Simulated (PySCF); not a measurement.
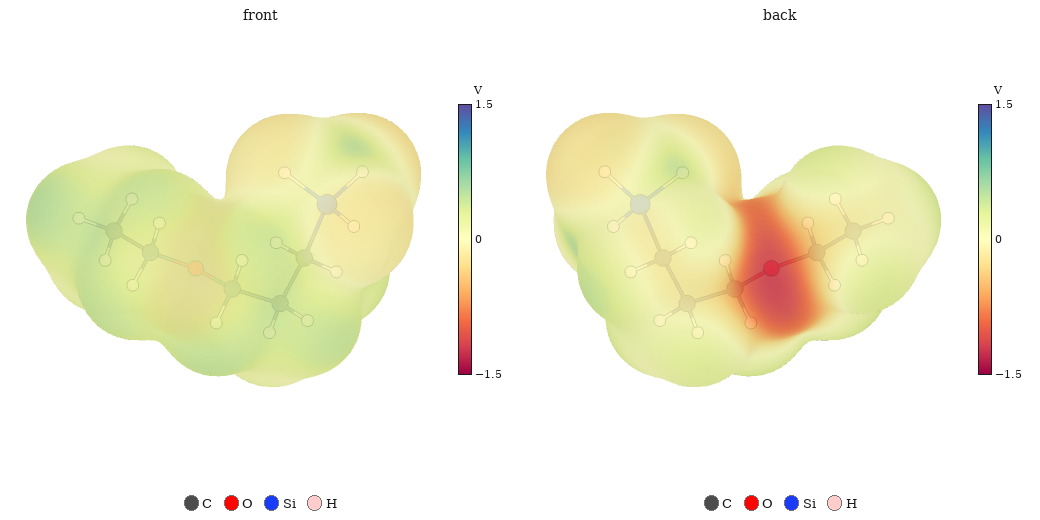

Figure 1: C$_{5}$H$_{14}$OSi (SMILES CCOCCC[SiH3]). The molecular electrostatic potential painted on the density surface at 0.001 e/bohr³, seen from the front and from behind; the colour scale runs from red (negative) to blue (positive).

Geometry: GFN2-xTB.

Computed with PBE0/pcSseg-1, SCF density, gas phase, non-relativistic (PySCF 2.14.0).

```yaml
atoms:
  - { symbol: C, position_ang: [-2.9473, 0.6048, 1.0047] }
  - { symbol: C, position_ang: [-2.1065, -0.3786, 0.2071] }
  - { symbol: O, position_ang: [-0.9689, 0.2905, -0.2809] }
  - { symbol: C, position_ang: [-0.1184, -0.5347, -1.0374] }
  - { symbol: C, position_ang: [1.0936, 0.2708, -1.4875] }
  - { symbol: C, position_ang: [1.8909, 0.8306, -0.3120] }
  - { symbol: Si, position_ang: [2.6280, -0.4802, 0.8513] }
  - { symbol: H, position_ang: [-2.3632, 1.0048, 1.8287] }
  - { symbol: H, position_ang: [-3.8292, 0.1068, 1.3977] }
  - { symbol: H, position_ang: [-3.2556, 1.4292, 0.3677] }
  - { symbol: H, position_ang: [-1.7990, -1.2253, 0.8434] }
  - { symbol: H, position_ang: [-2.6907, -0.7874, -0.6342] }
  - { symbol: H, position_ang: [0.2058, -1.3970, -0.4321] }
  - { symbol: H, position_ang: [-0.6599, -0.9266, -1.9155] }
  - { symbol: H, position_ang: [0.7412, 1.0948, -2.1132] }
  - { symbol: H, position_ang: [1.7257, -0.3761, -2.0998] }
  - { symbol: H, position_ang: [1.2377, 1.4942, 0.2556] }
  - { symbol: H, position_ang: [2.6953, 1.4523, -0.7115] }
  - { symbol: H, position_ang: [3.2134, -1.5666, 0.0579] }
  - { symbol: H, position_ang: [1.6214, -1.0392, 1.7566] }
  - { symbol: H, position_ang: [3.6768, 0.1498, 1.6573] }
```

Where is the surface potential most negative and most positive?

The most negative region (about −1.2 V) lies over O3, the most positive (about +0.5 V) over C2, Si7 and H9. O3 is a likely acceptor of a hydrogen bond.

Time and hardware: the PBE0/pcSseg-1 NMR shielding run behind this (21 atoms in its input) needed 2 min of wall time on one thread of Intel Xeon at 2.5 GHz, with a peak memory of 0.86 GiB. The host was shared, so the time is rough.
